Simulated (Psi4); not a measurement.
# Frequency calculation of BF (part 3 of 3)

Continued. System: BF (13768-60-0). Method: BLYP/6-31G, RKS, dispersion D4 (Psi4 1.11). The geometry was optimised with BLYP/6-31G.

Geometry of the input (Å):
```
B  0.0045  -0.0601  -0.0769
F  0.0141  0.0150  1.2558
```

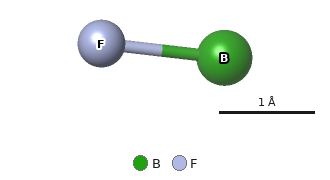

Figure 1. The input geometry (ball-and-stick view, seen at a tilt).

## Output, continued
```
   @DF-RKS iter SAD:  -124.25604684094554   -1.24256e+02   0.00000e+00
   @DF-RKS iter   1:  -124.58335608910036   -3.27309e-01   1.84834e-02 DIIS/ADIIS
   @DF-RKS iter   2:  -124.51201695797531    7.13391e-02   3.79971e-02 DIIS/ADIIS
   @DF-RKS iter   3:  -124.60703409438815   -9.50171e-02   3.62915e-03 DIIS/ADIIS
   @DF-RKS iter   4:  -124.60930017416710   -2.26608e-03   8.52301e-04 DIIS/ADIIS
   @DF-RKS iter   5:  -124.60936440048278   -6.42263e-05   5.57098e-05 DIIS
   @DF-RKS iter   6:  -124.60936468521197   -2.84729e-07   8.31247e-07 DIIS
   @DF-RKS iter   7:  -124.60936468539289   -1.80918e-10   2.68126e-07 DIIS
   @DF-RKS iter   8:  -124.60936468539923   -6.33804e-12   5.49753e-09 DIIS
  Energy and wave function converged.

  ==> Post-Iterations <==

   Electrons on quadrature grid:
      Ntotal   =   14.0000033490 ; deviation = 3.349e-06

    Final Occupation by Irrep:
             Ap   App
    DOCC [     6,    1 ]
    NA   [     6,    1 ]
    NB   [     6,    1 ]

  @DF-RKS Final Energy:  -124.60936468539923

   => Energetics <=

    Nuclear Repulsion Energy =             17.8402220033717320
    One-Electron Energy =                -206.9671729886674427
    Two-Electron Energy =                  78.9314615686634511
    DFT Exchange-Correlation Energy =     -14.4129726621478795
    Empirical Dispersion Energy =          -0.0009026066190936
    VV10 Nonlocal Energy =                  0.0000000000000000
    Total Energy =                       -124.6093646853992283

Computation Completed

Properties will be evaluated at   0.000000,   0.000000,   0.000000 [a0]

Properties computed using the SCF density matrix

 Multipole Moments:

 ------------------------------------------------------------------------------------
     Multipole            Electronic (a.u.)      Nuclear  (a.u.)        Total (a.u.)
 ------------------------------------------------------------------------------------

 L = 1.  Multiply by 2.5417464519 to convert [e a0] to [Debye]
 Dipole X            :         -0.0000832            0.0002582            0.0001750
 Dipole Y            :          0.0000000            0.0000000            0.0000000
 Dipole Z            :         -0.1108286            0.3439430            0.2331144
 Magnitude           :                                                    0.2331145

 ------------------------------------------------------------------------------------

	total time  =          0 seconds =       0.00 minutes

         ------------------------------------------------------------
                                   SCF GRAD
         ------------------------------------------------------------

  ==> Geometry <==

    Molecular point group: cs
    Full point group: C_inf_v

    Geometry (in Bohr), charge = 0, multiplicity = 1:

       Center              X                  Y                   Z               Mass
    ------------   -----------------  -----------------  -----------------  -----------------
         B           -0.001199035879     0.000000000000    -1.596968698495    11.009305360000
         F            0.000694824298     0.000000000000     0.925420726231    18.998403162730

  Nuclear repulsion =   17.840222003371732

   => Molecular Quadrature <=

    Radial Scheme          =       TREUTLER
    Pruning Scheme         =           NONE
    Nuclear Scheme         =       TREUTLER

    Blocking Scheme        =         OCTREE
    BS radius alpha        =              1
    Pruning alpha          =              1
    Radial Points          =             75
    Spherical Points       =            302
    Total Points           =          42974
    Total Blocks           =            361
    Max Points             =            255
    Max Functions          =             18
    Weights Tolerance      =       1.00E-15

  -Total Gradient:
     Atom            X                  Y                   Z
    ------   -----------------  -----------------  -----------------
       1        0.000000111992     0.000000000000     0.000149159620
       2       -0.000000143780     0.000000000000    -0.000191497208

	total time  =          0 seconds =       0.00 minutes

    Psi4 run time: 0:00:00.67

    -----------------------------------------------------------------------
                               Psi4 1.11 release

    h
    h
    h

    -----------------------------------------------------------------------

    Memory:     1.5 GiB
    Threads:    1
                ecpint, einsums, f̶o̶r̶t̶e̶, gauxc, gcp, g̶d̶m̶a̶, geometric, g̶p̶u̶_̶d̶f̶c̶c̶,
                i̶n̶t̶e̶g̶r̶a̶t̶o̶r̶x̶x̶, i̶p̶i̶, libefp, m̶d̶i̶, m̶p̶2̶d̶, m̶r̶c̶c̶, ooo,
                o̶p̶e̶n̶f̶e̶r̶m̶i̶o̶n̶p̶s̶i̶4̶, pcmsolver, p̶s̶i̶4̶f̶o̶c̶k̶c̶i̶, p̶s̶i̶x̶a̶s̶,
                p̶y̶e̶i̶n̶s̶u̶m̶s̶, r̶e̶s̶p̶, s̶i̶m̶i̶n̶t̶, s̶n̶s̶m̶p̶2̶,
                v̶2̶r̶d̶m̶_̶c̶a̶s̶s̶c̶f̶

gradient() will perform analytic gradient computation.

  ==> Geometry <==

    Molecular point group: cs
    Full point group: C_inf_v

    Geometry (in Bohr), charge = 0, multiplicity = 1:

       Center              X                  Y                   Z               Mass
    ------------   -----------------  -----------------  -----------------  -----------------
         B            0.000000000000    -0.001199035879    -1.596968698495    11.009305360000
         F            0.000000000000     0.000694824298     0.925420726231    18.998403162730

  Running in cs symmetry.

  Rotational constants: A = ************  B =      1.35746  C =      1.35746 [cm^-1]
  Rotational constants: A = ************  B =  40695.48517  C =  40695.48517 [MHz]
  Nuclear repulsion =   17.840222003371732

  Charge       = 0
  Multiplicity = 1
  Electrons    = 14
  Nalpha       = 7
  Nbeta        = 7

   => Molecular Quadrature <=

    Radial Scheme          =       TREUTLER
    Pruning Scheme         =           NONE
    Nuclear Scheme         =       TREUTLER

    Blocking Scheme        =         OCTREE
    BS radius alpha        =              1
    Pruning alpha          =              1
    Radial Points          =             75
    Spherical Points       =            302
    Total Points           =          42974
    Total Blocks           =            382
    Max Points             =            256
    Max Functions          =             18
    Weights Tolerance      =       1.00E-15

  ==> Iterations <==

                           Total Energy        Delta E     RMS |[F,P]|

   @DF-RKS iter SAD:  -124.25604684094013   -1.24256e+02   0.00000e+00
   @DF-RKS iter   1:  -124.58335608909388   -3.27309e-01   1.84834e-02 DIIS/ADIIS
   @DF-RKS iter   2:  -124.51201695796340    7.13391e-02   3.79971e-02 DIIS/ADIIS
   @DF-RKS iter   3:  -124.60703409438258   -9.50171e-02   3.62915e-03 DIIS/ADIIS
   @DF-RKS iter   4:  -124.60930017416138   -2.26608e-03   8.52301e-04 DIIS/ADIIS
   @DF-RKS iter   5:  -124.60936440047693   -6.42263e-05   5.57098e-05 DIIS
   @DF-RKS iter   6:  -124.60936468520622   -2.84729e-07   8.31247e-07 DIIS
   @DF-RKS iter   7:  -124.60936468538716   -1.80947e-10   2.68126e-07 DIIS
   @DF-RKS iter   8:  -124.60936468539347   -6.30962e-12   5.49753e-09 DIIS
  Energy and wave function converged.

  ==> Post-Iterations <==

   Electrons on quadrature grid:
      Ntotal   =   14.0000033490 ; deviation = 3.349e-06

    Orbital Energies [Eh]
    ---------------------

    Doubly Occupied:

       1Ap   -24.369113     2Ap    -6.645507     3Ap    -1.158220
       4Ap    -0.514119     5Ap    -0.428804     1App   -0.428804
       6Ap    -0.235621

    Virtual:

       7Ap    -0.071260     2App   -0.071260     8Ap     0.117820
       9Ap     0.365874     3App    0.365874    10Ap     0.427088
      11Ap     0.485337     4App    1.119954    12Ap     1.119954
      13Ap     1.182286    14Ap     1.814392

    Final Occupation by Irrep:
             Ap   App
    DOCC [     6,    1 ]
    NA   [     6,    1 ]
    NB   [     6,    1 ]

  @DF-RKS Final Energy:  -124.60936468539347

   => Energetics <=

    Nuclear Repulsion Energy =             17.8402220033717320
    One-Electron Energy =                -206.9671729886751166
    Two-Electron Energy =                  78.9314615686778893
    DFT Exchange-Correlation Energy =     -14.4129726621488814
    Empirical Dispersion Energy =          -0.0009026066190936
    VV10 Nonlocal Energy =                  0.0000000000000000
    Total Energy =                       -124.6093646853934729

Computation Completed

Properties will be evaluated at   0.000000,   0.000000,   0.000000 [a0]

Properties computed using the SCF density matrix

 Multipole Moments:

 ------------------------------------------------------------------------------------
     Multipole            Electronic (a.u.)      Nuclear  (a.u.)        Total (a.u.)
 ------------------------------------------------------------------------------------

 L = 1.  Multiply by 2.5417464519 to convert [e a0] to [Debye]
 Dipole X            :          0.0000000            0.0000000            0.0000000
 Dipole Y            :         -0.0000832            0.0002582            0.0001750
 Dipole Z            :         -0.1108286            0.3439430            0.2331144
 Magnitude           :                                                    0.2331145

 ------------------------------------------------------------------------------------

	total time  =          1 seconds =       0.02 minutes

         ------------------------------------------------------------
                                   SCF GRAD
         ------------------------------------------------------------

  ==> Geometry <==

    Molecular point group: cs
    Full point group: C_inf_v

    Geometry (in Bohr), charge = 0, multiplicity = 1:

       Center              X                  Y                   Z               Mass
    ------------   -----------------  -----------------  -----------------  -----------------
         B            0.000000000000    -0.001199035879    -1.596968698495    11.009305360000
         F            0.000000000000     0.000694824298     0.925420726231    18.998403162730

  Nuclear repulsion =   17.840222003371732

   => Molecular Quadrature <=

    Radial Scheme          =       TREUTLER
    Pruning Scheme         =           NONE
    Nuclear Scheme         =       TREUTLER

    Blocking Scheme        =         OCTREE
    BS radius alpha        =              1
    Pruning alpha          =              1
    Radial Points          =             75
    Spherical Points       =            302
    Total Points           =          42974
    Total Blocks           =            382
    Max Points             =            256
    Max Functions          =             18
    Weights Tolerance      =       1.00E-15

  -Total Gradient:
     Atom            X                  Y                   Z
    ------   -----------------  -----------------  -----------------
       1        0.000000000000     0.000000111997     0.000149166128
       2        0.000000000000    -0.000000143785    -0.000191503716

	total time  =          0 seconds =       0.00 minutes

    Psi4 run time: 0:00:00.68

  //>>>>>>>>>>>>>>>>>>>>>>>>>>>>>>>>>>>//
  //      FiniteDifference Results     //
  //<<<<<<<<<<<<<<<<<<<<<<<<<<<<<<<<<<<//

  Computing second-derivative from gradients using projected,
  symmetry-adapted, cartesian coordinates.

  5 gradients passed in, including the reference geometry.
  Generating complete list of displacements from unique ones.

    Operation 2 takes plus displacements of irrep B1 to minus ones.
    Operation 2 takes plus displacements of irrep B2 to minus ones.

-------------------------------------------------------------

  ==> Harmonic Vibrational Analysis <==

  non-mass-weighted Hessian:       Symmetric? True   Hermitian? True   Lin Dep Dim?  3 (0)
  projection of translations (True) and rotations (True) removed 5 degrees of freedom (5)
  total projector:                 Symmetric? True   Hermitian? True   Lin Dep Dim?  5 (5)
  mass-weighted Hessian:           Symmetric? True   Hermitian? True   Lin Dep Dim?  3 (0)
  pre-proj  low-frequency mode:    0.0000i [cm^-1]
  pre-proj  low-frequency mode:    0.0000i [cm^-1]
  pre-proj  low-frequency mode:    0.0000i [cm^-1]
  pre-proj  low-frequency mode:    0.0000  [cm^-1]
  pre-proj  low-frequency mode:    0.0000  [cm^-1]
  pre-proj  all modes:['15.7334i' '15.7331i' '0.0000i' '0.0000' '0.0000' '1200.8267']
  projected mass-weighted Hessian: Symmetric? True   Hermitian? True   Lin Dep Dim?  5 (5)
  post-proj low-frequency mode:    0.0000i [cm^-1] (TR)
  post-proj low-frequency mode:    0.0000i [cm^-1] (TR)
  post-proj low-frequency mode:    0.0000  [cm^-1] (TR)
  post-proj low-frequency mode:    0.0000  [cm^-1] (TR)
  post-proj low-frequency mode:    0.0000  [cm^-1] (TR)
  post-proj  all modes:['0.0000i' '0.0000i' '0.0000' '0.0000' '0.0000' '1200.8267']

  Vibration                       6
  Freq [cm^-1]                1200.8267
  Irrep                           A1
  Reduced mass [u]             13.0177
  Force const [mDyne/A]        11.0597
  Turning point v=0 [a0]        0.0878
  RMS dev v=0 [a0 u^1/2]        0.2239
  IR activ [km/mol]            110.0947
  Char temp [K]               1727.7223
  ----------------------------------------------------------------------------------
      1   B                0.00  0.00  0.87
      2   F                0.00  0.00 -0.50

  ==> Thermochemistry Components <==

  Entropy, S
    Electronic S                             0.000 [cal/(mol K)]        0.000 [J/(mol K)]       0.00000000 [mEh/K] (multiplicity = 1)
    Translational S                         39.604 [cal/(mol K)]      165.704 [J/(mol K)]       0.06311337 [mEh/K] (mol. weight = 30.0077 [u], P = 101325.00 [Pa])
    Rotational S                            13.369 [cal/(mol K)]       55.936 [J/(mol K)]       0.02130479 [mEh/K] (symmetry no. = 1)
    Vibrational S                            0.455 [cal/(mol K)]        1.905 [J/(mol K)]       0.00072564 [mEh/K]
  Total S                                   53.429 [cal/(mol K)]      223.545 [J/(mol K)]       0.08514381 [mEh/K]
  Correction S                               0.000 [cal/(mol K)]        0.000 [J/(mol K)]       0.00000000 [mEh/K]

  Constant volume heat capacity, Cv
    Electronic Cv                            0.000 [cal/(mol K)]        0.000 [J/(mol K)]       0.00000000 [mEh/K]
    Translational Cv                         2.981 [cal/(mol K)]       12.472 [J/(mol K)]       0.00475022 [mEh/K]
    Rotational Cv                            1.987 [cal/(mol K)]        8.314 [J/(mol K)]       0.00316681 [mEh/K]
    Vibrational Cv                           1.039 [cal/(mol K)]        4.346 [J/(mol K)]       0.00165541 [mEh/K]
  Total Cv                                   6.007 [cal/(mol K)]       25.132 [J/(mol K)]       0.00957243 [mEh/K]
  Correction Cv                              0.000 [cal/(mol K)]        0.000 [J/(mol K)]       0.00000000 [mEh/K]

  Constant pressure heat capacity, Cp
    Electronic Cp                            0.000 [cal/(mol K)]        0.000 [J/(mol K)]       0.00000000 [mEh/K]
    Translational Cp                         4.968 [cal/(mol K)]       20.786 [J/(mol K)]       0.00791703 [mEh/K]
    Rotational Cp                            1.987 [cal/(mol K)]        8.314 [J/(mol K)]       0.00316681 [mEh/K]
    Vibrational Cp                           1.039 [cal/(mol K)]        4.346 [J/(mol K)]       0.00165541 [mEh/K]
  Total Cp                                   7.994 [cal/(mol K)]       33.447 [J/(mol K)]       0.01273924 [mEh/K]
  Correction Cp                              0.000 [cal/(mol K)]        0.000 [J/(mol K)]       0.00000000 [mEh/K]

  ==> Thermochemistry Energy Analysis <==

  Raw electronic energy, E_e
  Total E_e, Electronic energy at well bottom                                          -124.60936469 [Eh]

  Zero-point vibrational energy, ZPVE = Sum_i omega_i / 2,  E_0 = E_e + ZPVE
    Vibrational ZPVE                         1.717 [kcal/mol]        7.183 [kJ/mol]       0.00273568 [Eh]         600.413 [cm^-1]
  Correction ZPVE to E_e                     1.717 [kcal/mol]        7.183 [kJ/mol]       0.00273568 [Eh]         600.413 [cm^-1]
  Total E_0, Enthalpy at 0 [K]                                                         -124.60662900 [Eh]
  *** Absolute enthalpy, not an enthalpy of formation ***

  Thermal (internal) energy, E (includes ZPVE and finite-temperature corrections)
    Electronic contrib to E beyond E_e       0.000 [kcal/mol]        0.000 [kJ/mol]       0.00000000 [Eh]
    Translational contrib to E               1.788 [kcal/mol]        7.483 [kJ/mol]       0.00285013 [Eh]
    Rotational contrib to E                  1.192 [kcal/mol]        4.989 [kJ/mol]       0.00190009 [Eh]
    Vibrational contrib to E                 1.921 [kcal/mol]        8.037 [kJ/mol]       0.00306124 [Eh]
  Correction E                               4.902 [kcal/mol]       20.509 [kJ/mol]       0.00781146 [Eh]
  Total E, Thermal (internal) energy at  600.00 [K]                                    -124.60155323 [Eh]

  Enthalpy, H_trans = E_trans + k_B * T = E_trans + P * V
    Electronic contrib to H beyond E_e       0.000 [kcal/mol]        0.000 [kJ/mol]       0.00000000 [Eh]
    Translational contrib to H               2.981 [kcal/mol]       12.472 [kJ/mol]       0.00475022 [Eh]
    Rotational contrib to H                  1.192 [kcal/mol]        4.989 [kJ/mol]       0.00190009 [Eh]
    Vibrational contrib to H                 1.921 [kcal/mol]        8.037 [kJ/mol]       0.00306124 [Eh]
  Correction H                               6.094 [kcal/mol]       25.498 [kJ/mol]       0.00971155 [Eh]
  Total H, Enthalpy at  600.00 [K]                                                     -124.59965314 [Eh]
  *** Absolute enthalpy, not an enthalpy of formation ***

  Gibbs free energy, G = H - T * S
    Electronic contrib to G beyond E_e       0.000 [kcal/mol]        0.000 [kJ/mol]       0.00000000 [Eh]
    Translational contrib to G             -20.782 [kcal/mol]      -86.951 [kJ/mol]      -0.03311781 [Eh]
    Rotational contrib to G                 -6.829 [kcal/mol]      -28.573 [kJ/mol]      -0.01088279 [Eh]
    Vibrational contrib to G                 1.648 [kcal/mol]        6.894 [kJ/mol]       0.00262586 [Eh]
  Correction G                             -25.963 [kcal/mol]     -108.629 [kJ/mol]      -0.04137474 [Eh]
  Total G, Gibbs energy at  600.00 [K]                                                 -124.65073942 [Eh]
  *** Absolute Gibbs energy, not a free energy of formation ***

    Psi4 run time: 0:00:06.00

[set-up sections that repeat, and orbital energies of the middle runs, are left out above]
```

## Summary

```csv
quantity,value
outcome,converged
total energy,−124.609365 hartree
dispersion energy,−0.000903 hartree
basis functions,18
zero-point energy,0.002736 hartree
dipole moment,0.59 D
"wavenumbers, lowest and highest",1201 cm⁻¹
wall time,7.5 s
peak memory,0.23 GiB
```

Hardware used: one thread of AMD EPYC 7R32 (Zen 2). The host was shared with other jobs.
